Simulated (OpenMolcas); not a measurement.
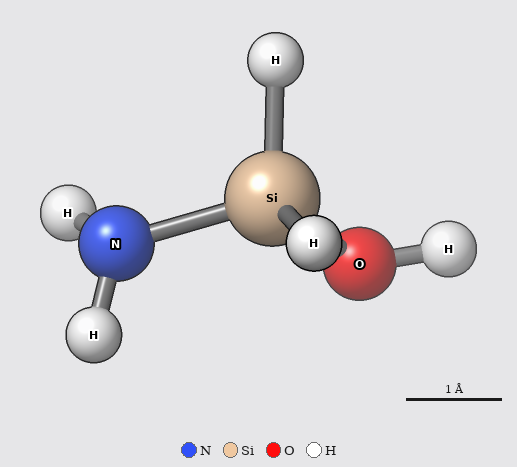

**Figure 1.** The structure (ball-and-stick view, seen at a tilt).

Energy and gradient calculation of SiNH₅O (part 1 of 2)

System: SiNH₅O, SMILES N[SiH2]O.
Method: HF/STO-3G, RHF (OpenMolcas 26.06).

The geometry comes from this level: GFN2-xTB.

## What the program printed
```
--- Start Module: gateway ---

                                              &GATEWAY

                       available to each process: 1.9 GB of memory, 1 thread

 Basis Set     1 Label: N.STO-3G
 Basis set is read from library:.
 basistype.tbl is not found

 Basis Set     2 Label: SI.STO-3G
 Basis set is read from library:.
 basistype.tbl is not found

 Basis Set     3 Label: O.STO-3G
 Basis set is read from library:.
 basistype.tbl is not found

 Basis Set     4 Label: H.STO-3G
 Basis set is read from library:.
 basistype.tbl is not found

++    Symmetry information:
      ---------------------

                    Character Table for C1

                             E
                    a        1  x, y, xy, Rz, z, xz, Ry, yz, Rx, I
--

++    Basis set information:
      ----------------------

      Basis set label: N.STO-3G.........

      Electronic valence basis set:
      ------------------
      Associated Effective Charge   7.000000 au
      Associated Actual Charge      7.000000 au
      Nuclear Model: Point charge

      Shell  nPrim  nBasis  Cartesian Spherical Contaminant
         s       6       2        X
         p       3       1        X

      Basis set label: SI.STO-3G.........

      Electronic valence basis set:
      ------------------
      Associated Effective Charge  14.000000 au
      Associated Actual Charge     14.000000 au
      Nuclear Model: Point charge

      Shell  nPrim  nBasis  Cartesian Spherical Contaminant
         s       9       3        X
         p       6       2        X

      Basis set label: O.STO-3G.........

      Electronic valence basis set:
      ------------------
      Associated Effective Charge   8.000000 au
      Associated Actual Charge      8.000000 au
      Nuclear Model: Point charge

      Shell  nPrim  nBasis  Cartesian Spherical Contaminant
         s       6       2        X
         p       3       1        X

      Basis set label: H.STO-3G.........

      Electronic valence basis set:
      ------------------
      Associated Effective Charge   1.000000 au
      Associated Actual Charge      1.000000 au
      Nuclear Model: Point charge

      Shell  nPrim  nBasis  Cartesian Spherical Contaminant
         s       3       1        X
--

++    Molecular structure info:
      -------------------------

                    ************************************************
                    **** Cartesian Coordinates / bohr, angstrom ****
                    ************************************************

     Center  Label                x              y              z                     x              y              z
        1      N1              -1.591943       1.398813      -1.444091             -0.842420       0.740220      -0.764180
        2      SI2              0.893822       0.234364       0.285311              0.472990       0.124020       0.150980
        3      O3               0.208399      -2.565303       1.408659              0.110280      -1.357500       0.745430
        4      H4              -2.040300       0.523813      -3.074036             -1.079680       0.277190      -1.626710
        5      H5              -3.190708       1.862042      -0.521186             -1.688450       0.985350      -0.275800
        6      H6               1.304119       1.996099       2.369868              0.690110       1.056290       1.254080
        7      H7               3.039076       0.040572      -1.440311              1.608210       0.021470      -0.762180
        8      H8               1.377554      -3.490419       2.415788              0.728970      -1.847050       1.278380

                    ***************************************
                    *    InterNuclear Distances / bohr    *
                    ***************************************

               1 N1            2 SI2           3 O3            4 H4            5 H5            6 H6
    1 N1       0.000000
    2 SI2      3.244349        0.000000
    3 O3       5.205154        3.093517        0.000000
    4 H4       1.903515        4.469682        5.890148        0.000000
    5 H5       1.903256        4.470252        5.905896        3.103440        0.000000
    6 H6       4.825993        2.759969        4.788623        6.556588        5.345992        0.000000
    7 H7       4.826093        2.759972        4.787479        5.357484        6.555361        4.620782
    8 H8       6.900809        4.318210        1.799186        7.611435        7.625199        5.487201

               7 H7            8 H8
    7 H7       0.000000
    8 H8       5.486170        0.000000

                    *******************************************
                    *    InterNuclear Distances / angstrom    *
                    *******************************************

               1 N1            2 SI2           3 O3            4 H4            5 H5            6 H6
    1 N1       0.000000
    2 SI2      1.716835        0.000000
    3 O3       2.754449        1.637019        0.000000
    4 H4       1.007297        2.365254        3.116932        0.000000
    5 H5       1.007160        2.365556        3.125266        1.642270        0.000000
    6 H6       2.553805        1.460513        2.534030        3.469597        2.828977        0.000000
    7 H7       2.553858        1.460514        2.533425        2.835059        3.468948        2.445213
    8 H8       3.651751        2.285098        0.952088        4.027798        4.035082        2.903702

               7 H7            8 H8
    7 H7       0.000000
    8 H8       2.903156        0.000000

                    **************************************
                    *    Valence Bond Angles / degree    *
                    **************************************
                          Atom centers                 Phi
                      4 H4       1 N1       5 H5       109.22
                      6 H6       2 SI2      7 H7       113.67
--

            Nuclear Potential Energy            120.43678621 au

--- Stop Module: gateway /rc=_RC_ALL_IS_WELL_ ---

--- Start Module: seward ---

                                              &SEWARD

                       available to each process: 1.9 GB of memory, 1 thread

               SEWARD will generate:
                  Multipole Moment integrals up to order  2
                  Kinetic Energy integrals
                  Nuclear Attraction integrals (point charge)
                  One-Electron Hamiltonian integrals
                  Velocity integrals
                  Orbital angular momentum around (  0.1038  -0.2213   0.1593 )
                  Velocity quadrupole around (  0.1038  -0.2213   0.1593 )
                  Two-Electron Repulsion integrals

                   Integrals are discarded if absolute value <: 1.00E-14
                   Integral cutoff threshold is set to       <: 1.00E-16

            Nuclear Potential Energy            120.43678621 au

      Basis set specifications :
      Symmetry species         a
      Basis functions           24

--- Stop Module: seward /rc=_RC_ALL_IS_WELL_ ---

--- Start Module: scf ---

                                                &SCF

                       available to each process: 1.9 GB of memory, 1 thread

++    Input section:
      --------------

      Header of the integral files:

      Cartesian coordinates in angstrom:
      -----------------------------------------------------
      No.  Label        X            Y            Z
      -----------------------------------------------------
       1   N1        -0.84242000   0.74022000  -0.76418000
       2   SI2        0.47299000   0.12402000   0.15098000
       3   O3         0.11028000  -1.35750000   0.74543000
       4   H4        -1.07968000   0.27719000  -1.62671000
       5   H5        -1.68845000   0.98535000  -0.27580000
       6   H6         0.69011000   1.05629000   1.25408000
       7   H7         1.60821000   0.02147000  -0.76218000
       8   H8         0.72897000  -1.84705000   1.27838000
      -----------------------------------------------------
      Nuclear repulsion energy =  120.43678621
--

++    Orbital specifications:
      -----------------------

      Symmetry species               1
                                     a
      Frozen orbitals                0
      Occupied orbitals             17
      Secondary orbitals             7
      Deleted orbitals               0
      Total number of orbitals      24
      Number of basis functions     24
--

      Molecular charge                           0.000

++    Optimization specifications:
      ----------------------------

      SCF Algorithm: Conventional
      Minimized density differences are used
      Number of density matrices in core                 5
      Maximum number of NDDO SCF iterations            400
      Maximum number of HF SCF iterations              400
      Threshold for SCF energy change             1.00E-10
      Threshold for density matrix                1.00E-07
      Threshold for Fock matrix                   1.00E-07
      Threshold for linear dependence             1.00E-09
      Threshold at which DIIS is turned on        1.50E-01
      Maximum depth in the DIIS procedure                5
      Maximum depth in the BFGS Hessian update          30
      Threshold at which QNR/C2DIIS is turned on  7.50E-02
      Threshold for Norm(delta) (QNR/C2DIIS)      1.00E-05
      All orbitals punched on: SCFORB
--

      Input vectors read from INPORB
      Orbital file label: *Guess orbitals

++ Convergence information
                                   SCF        iterations: Energy and convergence statistics

Iter     Tot. SCF        One-elec.       Two-elec.     Energy      Max Dij or  Max Fij      DNorm      TNorm      AccCon     Time
         Energy          Energy          Energy        Change      Delta Norm                                                in Sec.
   1  -415.850076080  -819.252673900   282.965811609   0.00E+00    2.90E-01*   1.63E-01*    8.27E+00   8.43E+01   None         0.
   2  -416.097541184  -817.665831058   281.131503662  -2.47E-01*   5.04E-02*   4.40E-02*    1.67E+00   8.41E+01   EDIIS        0.
   3  -416.106736594  -818.056718570   281.513195764  -9.20E-03*   1.85E-02*   8.18E-03*    3.09E-01   8.42E+01   c2DIIS       0.
   4  -416.107383239  -817.982020706   281.437851255  -6.47E-04*   4.17E-03*   2.42E-03*    4.77E-02   8.42E+01   QNRc2DIIS    0.
   5  -416.107435178  -817.999910062   281.455688672  -5.19E-05*   2.40E-03*   9.99E-04*    8.05E-03   8.42E+01   QNRc2DIIS    0.
   6  -416.107442919  -817.997336253   281.453107122  -7.74E-06*   3.08E-04*   1.33E-04*    1.79E-03   8.42E+01   QNRc2DIIS    0.
   7  -416.107443108  -817.997043540   281.452814220  -1.89E-07*   1.16E-04*   3.51E-05*    3.73E-04   8.42E+01   QNRc2DIIS    0.
   8  -416.107443128  -817.997042973   281.452813632  -2.03E-08*   8.95E-06    4.31E-06*    8.60E-05   8.42E+01   QNRc2DIIS    0.
   9  -416.107443128  -817.997042195   281.452812855  -2.13E-10*   4.15E-06    1.38E-06*    1.31E-05   8.42E+01   QNRc2DIIS    0.
  10  -416.107443128  -817.997040127   281.452810787  -2.59E-11    2.71E-07    1.10E-07*    4.01E-04   8.42E+01   QNRc2DIIS    0.
  11  -416.107443128  -817.997039802   281.452810461  -4.55E-13    1.17E-07    2.89E-08     4.15E-03   8.42E+01   QNRc2DIIS    0.

       Convergence after  11 Iterations
--
```

Cost: the OpenMolcas run behind this (8 atoms in its input) took 1.6 s on one thread of Arm Neoverse V2. Launch command: `pymolcas calc.inp > calc.log`. The host was shared with other jobs, which can slow a run.
